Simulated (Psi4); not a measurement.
# USVWN5/def2-SVPD run of C2H3S (SMILES C=[C]S)

What is the vertical doublet–quartet gap of C2H3S at USVWN5/def2-SVPD? 

Program for the calculation: Psi4 1.11.

2 further runs of the same task are left out: 2 set aside as unsound or not needed.

## (1) The molecule

The species is C2H3S (6 atoms), meant as a doublet with charge 0. As SMILES, `C=[C]S`. The shape is that of a GFN2-xTB optimisation.

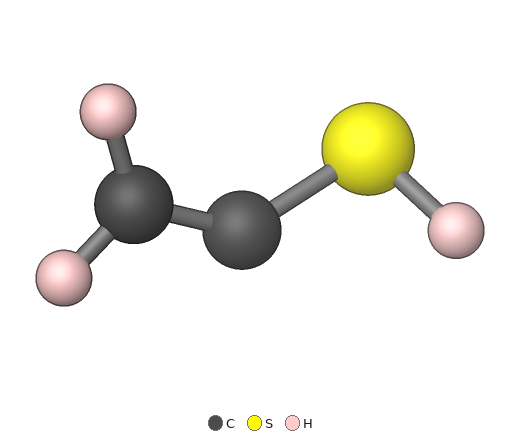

The structure, seen from a chosen angle (carbon dark grey, sulfur yellow, hydrogen pink).

## (2) The energy at USVWN5/def2-SVPD

The input, c2h3s.py:

```python
import psi4

psi4.set_memory(1600000000)
psi4.set_num_threads(1)
psi4.set_output_file('run.log', False)

m = psi4.geometry("""
0 2
C
C 1 1.301204
S 2 1.691963 1 137.63409
H 1 1.079501 2 120.53846 3 170.51797
H 1 1.087917 4 115.01666 2 -177.26205
H 3 1.342445 2 95.55273 1 140.13098
symmetry c1
no_reorient
no_com
""")

psi4.set_options({
    'basis': 'def2-SVPD',
    'reference': 'uks',
    'puream': True,
    'e_convergence': 1e-09,
    'd_convergence': 1e-08,
    'scf_type': 'pk',
    'dft_radial_points': 99,
    'dft_spherical_points': 590,
    'maxiter': 200,
})

e_tot, wfn = psi4.energy('scf', dft_functional={"name": "SVWN5", "x_functionals": {"LDA_X": {}}, "c_functionals": {"LDA_C_VWN": {}}}, return_wfn=True)
psi4.oeprop(wfn, 'QUADRUPOLE', 'MAYER_INDICES', 'WIBERG_LOWDIN_INDICES', title='SCF')
print(f'total energy {e_tot:.8f} hartree = {e_tot * 27.211386:.5f} eV')
```

Launch:

```console
$ python c2h3s.py
```

run.log:

```text
[...]
  Running in c1 symmetry.
[...]
  Nuclear repulsion =   85.843440213277873
[...]
  Multiplicity = 2
[...]
  Nalpha       = 16
  Nbeta        = 15
[...]
    Number of basis functions: 91
[...]
   @UKS iter   1:  -473.38646024914749    2.19384e-01   9.41031e-03 DIIS/ADIIS
[...]
   @UKS iter  15:  -473.82874517473886   -7.38964e-13   4.14180e-09 DIIS
[...]
   @S^2 Observed:                7.538265762E-01
[...]
    Orbital Energies [Eh]
    ---------------------
    Alpha Occupied:
       1A    -87.737290     2A     -9.834003     3A     -9.796258
       4A     -7.682708     5A     -5.744376     6A     -5.741150
       7A     -5.735195     8A     -0.754415     9A     -0.662961
      10A     -0.493581    11A     -0.428466    12A     -0.392313
      13A     -0.373249    14A     -0.301899    15A     -0.244227
      16A     -0.175945
    Alpha Virtual:
      17A     -0.051088    18A     -0.028202    19A     -0.002953
      20A      0.029119    21A      0.047279    22A      0.055155
      23A      0.061326    24A      0.083621    25A      0.093995
[...]
  @UKS Final Energy:  -473.82874517473886
   => Energetics <=
    Nuclear Repulsion Energy =             85.8434402132778729
    One-Electron Energy =                -823.3438743947803005
    Two-Electron Energy =                 299.0753923398108327
    DFT Exchange-Correlation Energy =     -35.4037033330472255
    Empirical Dispersion Energy =           0.0000000000000000
    VV10 Nonlocal Energy =                  0.0000000000000000
    Total Energy =                       -473.8287451747388559
[...]
 Multipole Moments:
 ------------------------------------------------------------------------------------
     Multipole            Electronic (a.u.)      Nuclear  (a.u.)        Total (a.u.)
 ------------------------------------------------------------------------------------
 L = 1.  Multiply by 2.5417464519 to convert [e a0] to [Debye]
 Dipole X            :         -0.5608883            0.7978560            0.2369677
 Dipole Y            :         -1.3951155            1.3421596           -0.0529559
 Dipole Z            :          2.7085147           -2.6751939            0.0333208
 Magnitude           :                                                    0.2450883
 L = 2.  Multiply by 1.3450342976 to convert [e a0^2] to [Debye ang]
 Quadrupole XX       :        -22.9785961            2.7659368          -20.2126594
 Quadrupole XY       :          0.8346654           -0.5818923            0.2527732
[...]
```

On the terminal:

```text
total energy -473.82874517 hartree = -12893.53688 eV
```

Run time: 24 s. Hardware: 1 thread of Intel Xeon Platinum 8488C (Sapphire Rapids), shared host; peak memory 0.56 GiB.

## (3) The quartet, same level

The input, calc.in:

```
memory 1.6 GB

molecule {
  0 4
  C     -0.357980     0.138860    -0.976080
  C     -0.265150    -0.162780     0.286270
  S      0.936320    -0.665150     1.366470
  H     -1.323590     0.290760    -1.434170
  H      0.493710     0.303210    -1.632720
  H      0.516690     0.095090     2.390240
  symmetry c1
}

set {
  basis def2-SVPD
  reference uks
  puream true
  e_convergence 1e-09
  d_convergence 1e-08
  scf_type pk
  dft_radial_points 99
  dft_spherical_points 590
  maxiter 200
}

e_tot, wfn = energy("scf", dft_functional={"name": "SVWN5", "x_functionals": {"LDA_X": {}}, "c_functionals": {"LDA_C_VWN": {}}}, return_wfn=True)
oeprop(wfn, "LOWDIN_CHARGES", "MULLIKEN_CHARGES", "WIBERG_LOWDIN_INDICES", title="SCF")
print_variables()
```

Launch:

```console
$ psi4 -i calc.in -o calc.out -n 1
```

calc.out (excerpt; [...] marks lines left out):

```text
[...]
  Running in c1 symmetry.
[...]
  Nuclear repulsion =   85.843448263747604
[...]
  Multiplicity = 4
[...]
  Nalpha       = 17
  Nbeta        = 14
[...]
    Number of basis functions: 91
[...]
   @UKS iter   1:  -473.04301492229814    5.62830e-01   1.07174e-02 ADIIS/DIIS
[...]
   @UKS iter  14:  -473.66483760457169   -4.71800e-12   9.16056e-09 DIIS
[...]
   @S^2 Observed:                3.754480600E+00
[...]
  @UKS Final Energy:  -473.66483760457169
   => Energetics <=
    Nuclear Repulsion Energy =             85.8434482637476037
    One-Electron Energy =                -822.8970714220886293
    Two-Electron Energy =                 298.8193972579344972
    DFT Exchange-Correlation Energy =     -35.4306117041651945
    Empirical Dispersion Energy =           0.0000000000000000
    VV10 Nonlocal Energy =                  0.0000000000000000
    Total Energy =                       -473.6648376045716873
[...]
 Multipole Moments:
 ------------------------------------------------------------------------------------
     Multipole            Electronic (a.u.)      Nuclear  (a.u.)        Total (a.u.)
 ------------------------------------------------------------------------------------
 L = 1.  Multiply by 2.5417464519 to convert [e a0] to [Debye]
 Dipole X            :          1.4037332           -1.3343878            0.0693454
 Dipole Y            :         -1.5110391            1.6321220            0.1210829
 Dipole Z            :          2.4101734           -2.2694085            0.1407649
 Magnitude           :                                                    0.1982035
[...]
  Mulliken Charges: (a.u.)
   Center  Symbol    Alpha    Beta     Spin     Total
       1     C     3.34843  2.45270  0.89573  0.19886
       2     C     3.73936  2.29488  1.44448 -0.03424
       3     S     8.35297  7.87638  0.47659 -0.22935
       4     H     0.53056  0.50459  0.02598 -0.03515
       5     H     0.60270  0.53527  0.06743 -0.13796
       6     H     0.42597  0.33619  0.08979  0.23784
   Total alpha = 17.00000, Total beta = 14.00000, Total charge =  0.00000
  Lowdin Charges: (a.u.)
   Center  Symbol    Alpha    Beta     Spin     Total
[...]
```

It took 20 s on 1 thread of Intel Xeon Platinum 8488C (Sapphire Rapids), shared host; peak memory 0.56 GiB.

## (4) What came out

At USVWN5/def2-SVPD:

| quantity | value |
| --- | --- |
| doublet: total energy | -473.82875 Eh |
| doublet: dipole moment | 0.62 D |
| doublet: HOMO energy (highest over α and β) | -4.79 eV |
| doublet: LUMO energy (lowest over α and β) | -3.59 eV |
| doublet: ⟨S²⟩ | 0.754 |
| quartet: total energy | -473.66484 Eh |
| quartet: dipole moment | 0.50 D |
| quartet: HOMO energy (highest over α and β) | -2.08 eV |
| quartet: ⟨S²⟩ | 3.754 |
| vertical energy of the quartet above the doublet | 4.460 eV |

**Reading.** At this shape the quartet lies 4.46 eV (430 kJ/mol) above the doublet.
